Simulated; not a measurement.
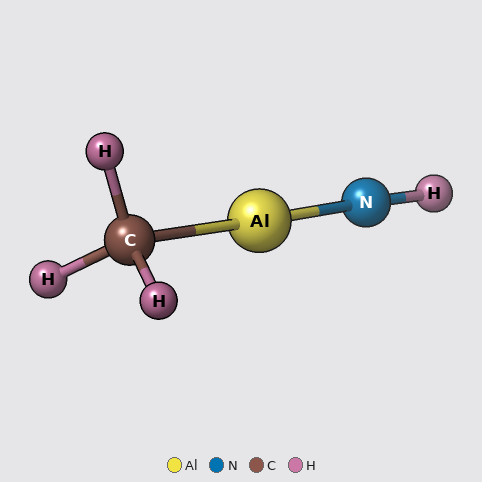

Rendered structure (ball-and-stick style).

Computed geometry: PBE0-D4/def2-TZVP optimisation.

Question: Give the formula.

Answer: CH4AlN, 7 atoms: 1 carbon, 4 hydrogen, 1 aluminium and 1 nitrogen.

Question: How many bonds of each kind are drawn?

Answer: 3 C–H, 1 Al–N, 1 C–Al, 1 N–H. Sticks follow a distance rule.

More results for the same structure follow; atom numbers are the same in all pictures, views and colours differ.

## Dipole moment

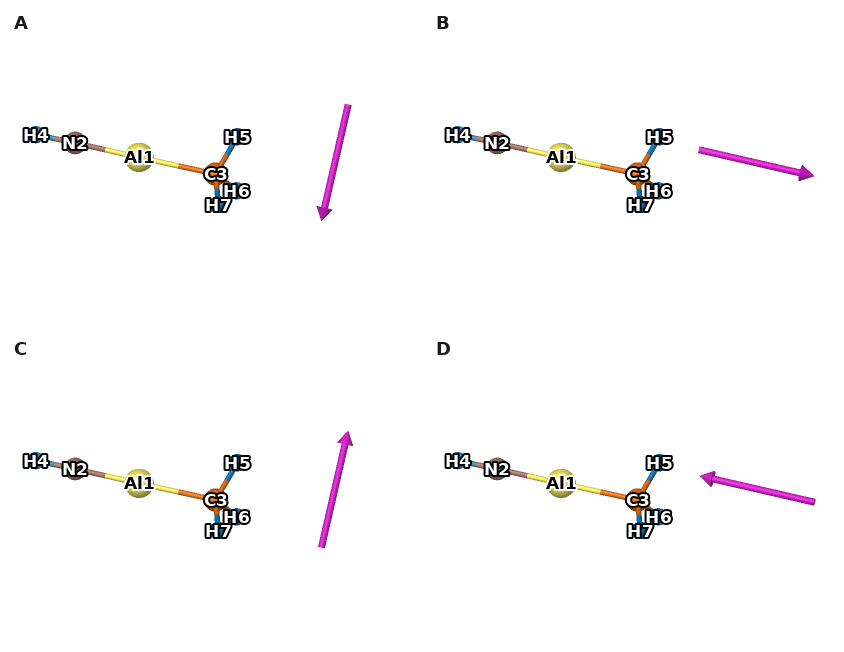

The same molecule four times, each with an arrow. Properties computed with RKS PBE0-D4/def2-TZVP.

Question: Which arrow points along the dipole moment, from the negative to the positive end?

Answer: B. The dipole moment is 3.53 D; it points from the side of H4 to the side of H5, H6, H7 (the outermost atoms at the two ends).

## Electronic properties

Method: RKS PBE0-D4/def2-TZVPP.

Question: Give the HOMO energy (Kohn–Sham orbital) at this level.

Answer: −6.13 eV.

Question: Estimate the LUMO energy (Kohn–Sham orbital).

Answer: −1.14 eV.

Question: Estimate the dispersion correction.

Answer: −8.2 kJ/mol.

## Charges

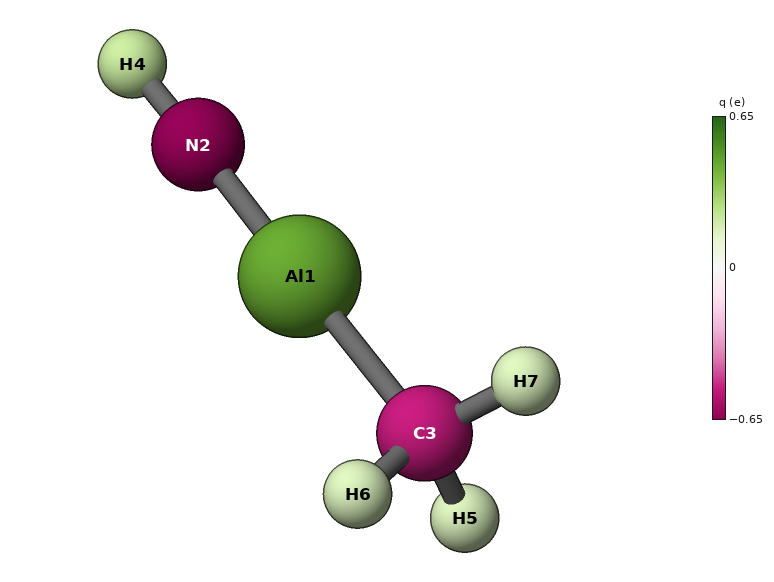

Atoms are coloured by their Mulliken charges. Properties computed with RKS PBE0-D4/def2-TZVP.

Question: Which atom carries the highest charge (most positive or least negative)?

Answer: Al1 (0.44 e).

Question: And the lowest?

Answer: N2 (−0.63 e).

List the Mulliken charges.

```csv
atom,value (e)
Al1,0.44
N2,−0.63
C3,−0.52
H4,0.21
H5,0.16
H6,0.16
H7,0.16
```

Mulliken values depend strongly on the basis set and can even reverse the polarity of a bond.

Wall times with 7 atoms in the input: PBE0-D4/def2-TZVPP, 0.85 s; PBE0-D4/def2-TZVP relaxation, 6 s; PBE0-D4/def2-TZVP vibrational analysis, 20 s. They ran on 4 threads of Intel Xeon Platinum 8488C. Launch command: `dft run in.yaml --threads 4 --pin off --events-out ev --progress --plain --max-ram 9574MiB`. The times give a sense of scale, and aren't a controlled comparison. The hosts were shared, and the program was a development build.
